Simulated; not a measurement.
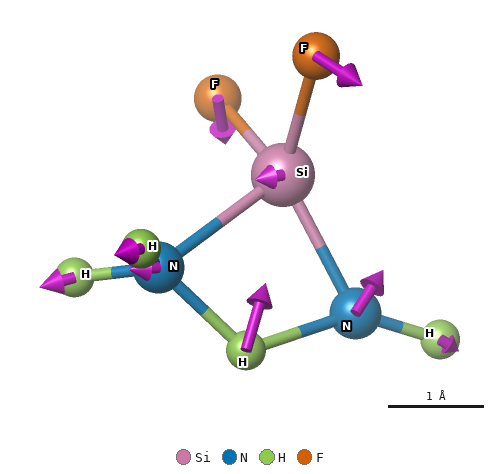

This is a constrained relaxation of SiN2H4F2. The starting structure is drawn; purple arrows show the displacements, magnified 10 times. The two geometries are superimposed by the best rigid fit.

The picture is a ball-and-stick view, seen at a tilt.

The reaction that was planned forms N2–H4 and breaks Si1–N2, N3–H4 (atoms numbered from 1 in input order).

Level of theory: RKS PBE0-D4/def2-SVP. Set-up: held fixed: the distance between atoms 2 (N) and 4 (H), the distance between atoms 1 (Si) and 2 (N), the distance between atoms 3 (N) and 4 (H), counting from 1; force threshold 0.04 eV/Å; at most 150 steps.

What happened in the run?

Answer. Over 5 geometry steps the energy falls by 0.122 eV. The largest force component left free by the constraints goes from 0.79 to 0.0062 eV/Å. The largest move after the best rigid fit is that of an H atom, 0.078 Å. By element the largest moves are H 0.078 Å, F 0.069 Å, N 0.060 Å, Si 0.034 Å. Among the contacts that change: N–Si 1.646 → 1.632 Å, F–Si 1.604 → 1.615 Å, H–N 1.010 → 1.019 Å. Bond angles that change, for instance: Si–N–H 131.9° → 138.5°, Si–N–H 75.9° → 71.4°, F–Si–F 98.1° → 102.4°.

A run of the PBE0-D4/def2-SVP calculation behind this (9 atoms in its input) took 7 s of wall time on 4 threads of Arm Neoverse V2. The command was `dft run in.yaml --threads 4 --pin off --events-out ev --progress --plain --max-ram 9574MiB`. The host was shared, and the program was a development build.
